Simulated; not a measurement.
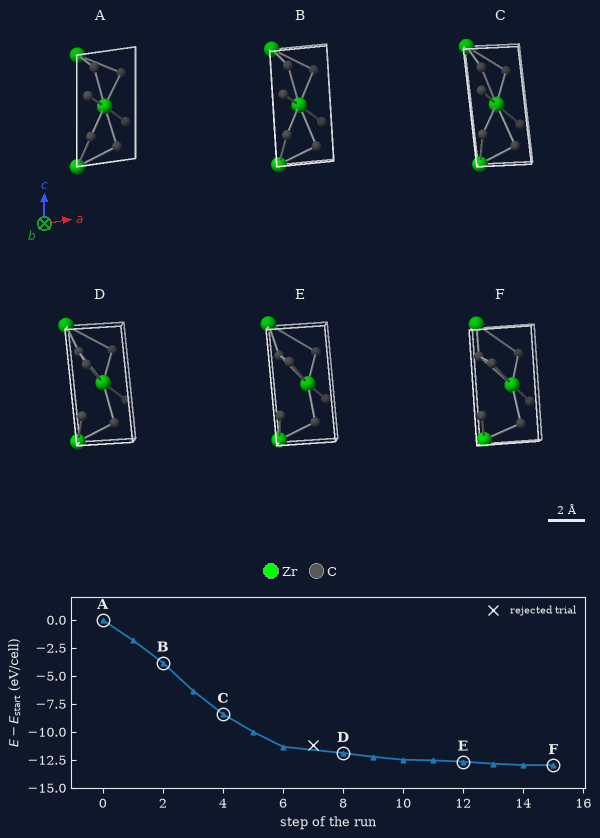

Frames of a relaxation of solid ZrC₃ (built on the BiF3 (D0_3)_225 type) (coarse preliminary run), marked on the history of the run. A ball-and-stick model of the cell of the calculation, reduced to other axes, seen along the b axis. Lengths and directions refer to the drawn axes.

The calculation used DFT PBE, scalar-relativistic, plane waves, PAW.

Input file:
```yaml
crystal:
  lattice:
    - [0.0032778601, -2.7555986913, -2.7016145185]
    - [-2.7454533298, -0.0417455608, -2.6565910976]
    - [2.7588493696, 2.6339244684, -5.2848326742]
  atoms:
    - { symbol: Zr, position: [0.4985024259, 0.5240818572, 0.4944238774] }
    - { symbol: Zr, position: [1.0220592796, 0.9876950681, 1.0008491896] }
    - { symbol: C, position: [0.1846305099, 0.242508232, 0.2153530245] }
    - { symbol: C, position: [0.7831632008, 0.7566037725, 0.7482984568] }
    - { symbol: C, position: [0.6352207673, 0.7024996906, 0.1334727375] }
    - { symbol: C, position: [0.0295017896, 0.1661650089, 0.6594355739] }
    - { symbol: C, position: [0.9075091575, 0.8078278952, 0.3792522307] }
    - { symbol: C, position: [0.4394128695, 0.3126184755, 0.8689149095] }
basis:
  ecutwfc: 420
kpoints:
  mp_grid: { grid: [8, 8, 8] }
hamiltonian:
  xc: pbe
scf:
  occupations: { method: gaussian, width: 0.1 }
output:
  forces: true
  stress: true
  eigenvalues: true
relax:
  adjacent_minimum: "off"
  f_tol: 0.015
  max_steps: 120
  cell: { stress_tol: 0.15 }
```

Launched with:
```bash
dft run input.yaml --threads 1 --pin off --max-ram 2560MiB --backend cpu --events-out ev --progress --plain --runs-dir out
```

Describe the path.

The run was cut off at its time limit before the relaxation converged, so the last structure is only a point on the way. The largest moves relative to the cell, 0.92 Å, are those of C5 and C7. C5 goes roughly along [−3 3 −2]. Largest moves by element: C 0.92 Å, Zr 0.78 Å. The volume changes by +7.1 %, with a 3.821 → 4.049 Å (+6.0 %), b 3.859 → 3.911 Å (+1.4 %), c 6.518 → 6.790 Å (+4.2 %), α 73.8° → 71.7°, β 75.2° → 81.0°, γ 60.4° → 56.4°. Some distances before and after: Zr1–C5 4.136 → 2.765 Å, Zr1–C4 2.732 → 3.946 Å, Zr2–C5 2.625 → 3.720 Å, C5–C7 2.349 → 1.417 Å. New bonds form: C3–C5 (2.02 → 1.38 Å), C3–C7 (2.28 → 1.39 Å), C4–C6 (2.09 → 1.47 Å), C4–C8 (2.09 → 1.46 Å). Bonds break: Zr1–C4 (2.73 → 3.95 Å), Zr2–C5 (2.62 → 3.72 Å). Bond angles that change, for instance: Zr1–C4–Zr2 177.2° → 129.7°, Zr1–C7–Zr2 113.5° → 155.1°, Zr1–C4–Zr2 92.9° → 131.2°. The space group stays P1 (No. 1). After 14 accepted moves (15 points after the start) the energy has fallen by 12.970 eV per cell of the calculation. The largest force component goes from 1.4 to 0.93 eV/Å. The pressure goes from 11.17 to 0.40 GPa. The line search rejected the trial step at point 7 of the run. From step 0 to 2: C6 moves most (0.29 Å), volume +8.0 %, energy −3.807 eV per cell of the calculation. From step 2 to 4: C atoms move most (0.29 Å), volume −0.2 %, energy −4.583 eV per cell of the calculation. From step 4 to 8: C atoms move most (0.38 Å), volume −3.3 %, energy −3.490 eV per cell of the calculation. From step 8 to 12: Zr1 moves most (0.35 Å), volume +1.3 %, energy −0.771 eV per cell of the calculation. From step 12 to 15: Zr2 moves most (0.30 Å), volume +1.4 %, energy −0.318 eV per cell of the calculation.

The PBE cell relaxation behind this (8 atoms in its input) was stopped at its time limit after 9 min of wall time on one thread of Intel Xeon 6975P-C (Granite Rapids), with a peak memory of 0.8 GiB. The host was shared, and the program was a development build.
